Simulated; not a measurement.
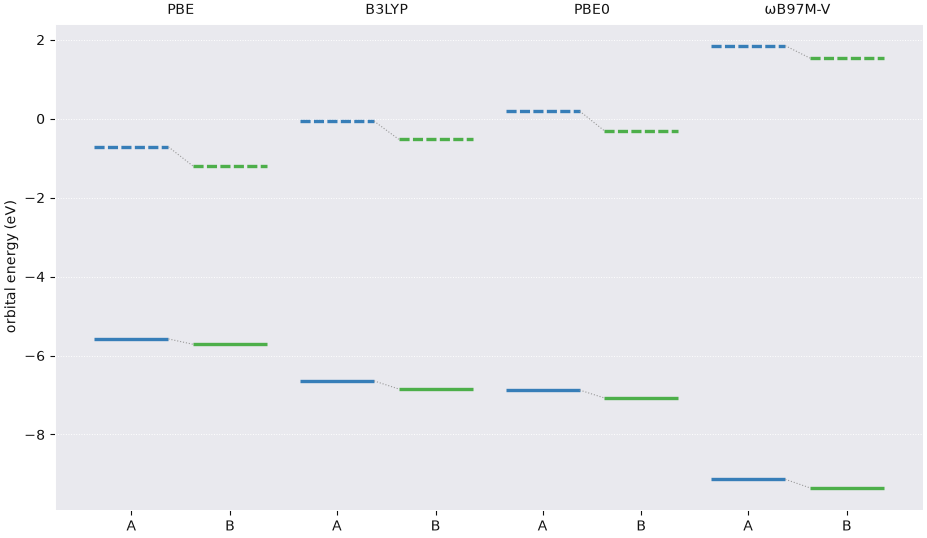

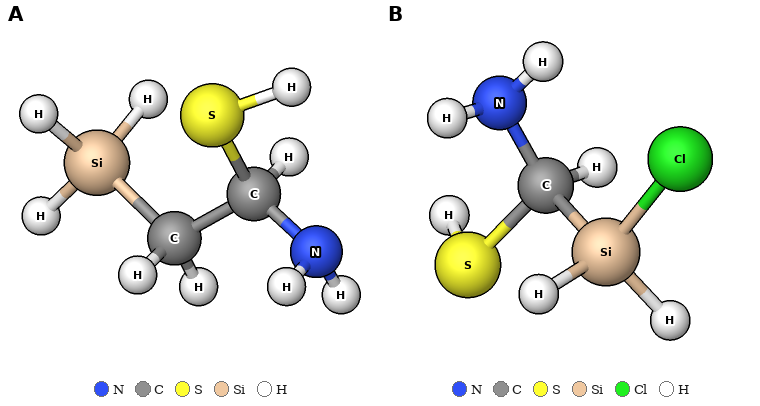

One change: A, C₂H₉NSSi (SMILES N[C@H](S)C[SiH3]), becomes B, CH₆ClNSSi (SMILES N[C@H](S)[SiH2]Cl). CH₅Si (bound through C) on C is replaced by SiH₂Cl (bound through Si). HOMO (solid) and LUMO (dashed) computed in def2-TZVPP at PBE0-D4/def2-TZVP geometries, both minima by their frequencies, gas phase. Empty levels above zero depend strongly on the basis.

What does the change do to HOMO and LUMO?

PBE: the HOMO falls by 0.14 eV, the LUMO falls by 0.49 eV, and the separation goes from 4.86 to 4.51 eV. B3LYP: the HOMO falls by 0.20 eV, the LUMO falls by 0.46 eV, and the separation goes from 6.58 to 6.32 eV. PBE0: the HOMO falls by 0.20 eV, the LUMO falls by 0.50 eV, and the separation goes from 7.06 to 6.77 eV. ωB97M-V: the HOMO falls by 0.22 eV, the LUMO falls by 0.31 eV, and the separation goes from 10.98 to 10.88 eV.

Do the functionals agree on the effect?

They agree on the direction for both levels; the HOMO shift lies between −0.22 and −0.14 eV and the LUMO shift between −0.50 and −0.31 eV, while the separations themselves differ by up to 6.4 eV between functionals.

Known limits of this run: one conformer of each flexible molecule.
